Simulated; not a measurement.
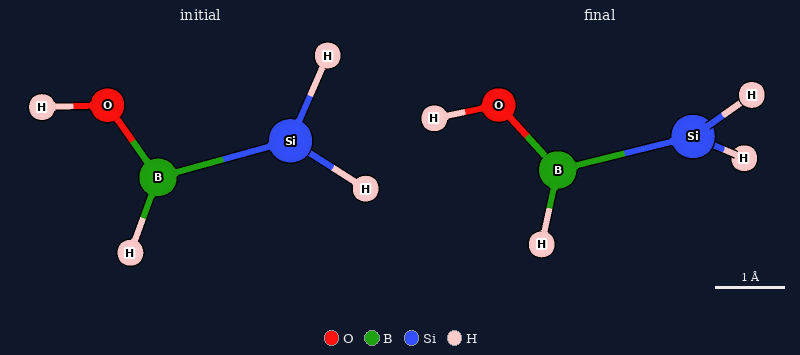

The structure of BSiH₄O (charge +1) before (left) and after (right) a relaxation, at one scale.

The picture is a ball-and-stick view, seen at a tilt.

Computed with an electronic-structure code, RKS PBE0-D4/def2-TZVP. (force threshold 0.005 eV/Å; at most 200 steps)

Question: What changed between the two?

Answer: An H atom moves most after the best rigid fit: 0.84 Å. By element the largest moves are H 0.84 Å, O 0.44 Å, B 0.19 Å, Si 0.07 Å. Some distances before and after: B–Si 2.010 → 2.056 Å, B–H 1.178 → 1.195 Å, B–O 1.308 → 1.320 Å, H–Si 1.468 → 1.480 Å. Bond angles that change, for instance: Si–B–H 124.6° → 117.1°, B–O–H 123.9° → 117.2°, B–Si–H 128.7° → 123.5°. Among other motions, groups turn about B–Si by about 70°. The energy falls by 2.78 kcal/mol in 12 accepted moves (16 points after the start). The largest force component goes from 0.83 to 0.0037 eV/Å. The line search rejected the trial steps at points 5, 8, 12, 14 of the run, counted from 0.

Time and hardware: the PBE0-D4/def2-TZVP relaxation behind this (7 atoms in its input) took 27 s of wall time on 2 threads of Arm Neoverse V2. Launch command: `dft run in.yaml --threads 2 --pin off --events-out ev --progress --plain --max-ram 4352MiB`. The host was shared, and the program was a development build.
